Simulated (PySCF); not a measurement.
C3H7FSi, SMILES `C/C=C\[SiH2]F`.

Method: LC-wPBE/cc-pVDZ; geometry: GFN2-xTB; program: PySCF. No frequency check shows the geometry to be a minimum. Without diffuse functions Rydberg states are missing, so the states' numbers hold for this basis only.

Coordinates in Å:

```
C1       2.3788    0.6019    0.0006
C2       1.6716   -0.7091    0.0003
C3       0.3543   -0.8744   -0.0001
Si4     -0.9456    0.4762   -0.0006
F5      -2.3627   -0.2956    0.0003
H6       3.0212    0.6781    0.8748
H7       3.0189    0.6802   -0.8815
H8       1.6755    1.4301    0.0031
H9       2.3291   -1.5725    0.0002
H10     -0.0255   -1.8899   -0.0010
H11     -0.9735    1.2802   -1.2148
H12     -0.9703    1.2773    1.2201
```

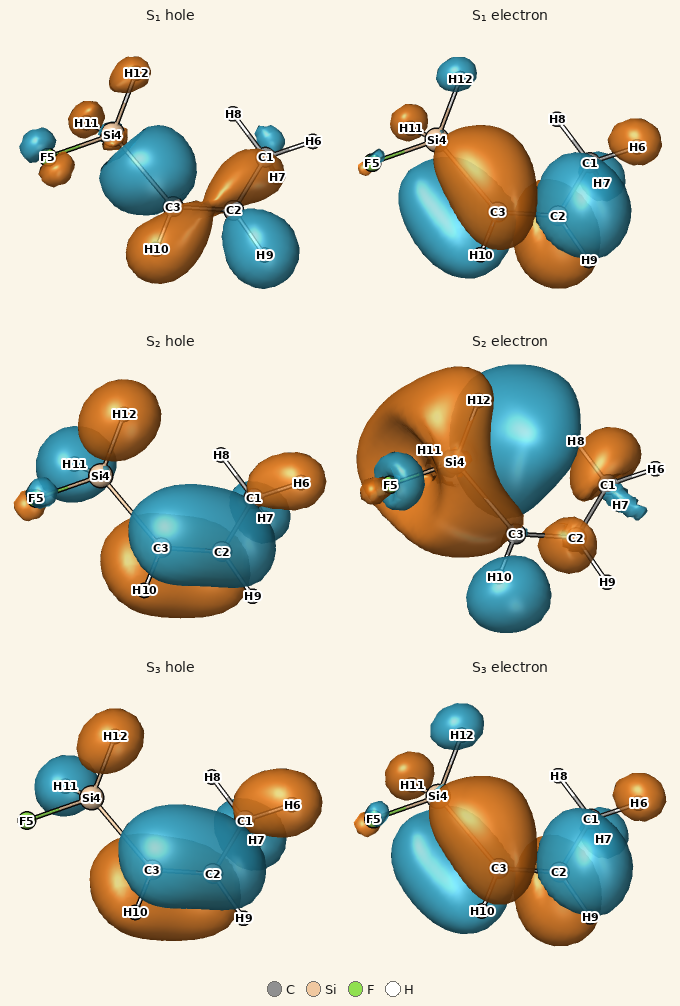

Leading natural transition orbitals (TDA singlet states).

Describe these excited states.

By state:
- S₁: 7.17 eV (173 nm), f = 0.005; the leading pair carries 98 %; hole on C3 (30 %), Si4 (19 %) and C2 (14 %), electron on C2 (35 %), C3 (30 %) and Si4 (13 %); their centroids lie 0.4 Å apart.
- S₂: 7.62 eV (163 nm), f = 0.006; the leading pair carries 99 %; hole on C3 (34 %), C2 (30 %) and Si4 (9 %), electron on Si4 (44 %), C3 (9 %) and H8 (8 %); their centroids lie 1.2 Å apart; S₃ lies within 0.1 eV of it.
- S₃: 7.71 eV (161 nm), f = 0.620 (bright); the leading pair carries 90 %; hole on C3 (37 %), C2 (29 %) and Si4 (8 %), electron on C2 (30 %), C3 (26 %) and Si4 (18 %); their centroids lie 0.2 Å apart; S₂ lies within 0.1 eV of it.

Timing: the PySCF run behind this (12 atoms in its input) took 4.3 min on one thread of Arm Neoverse V2. The host was shared, so the time is rough.
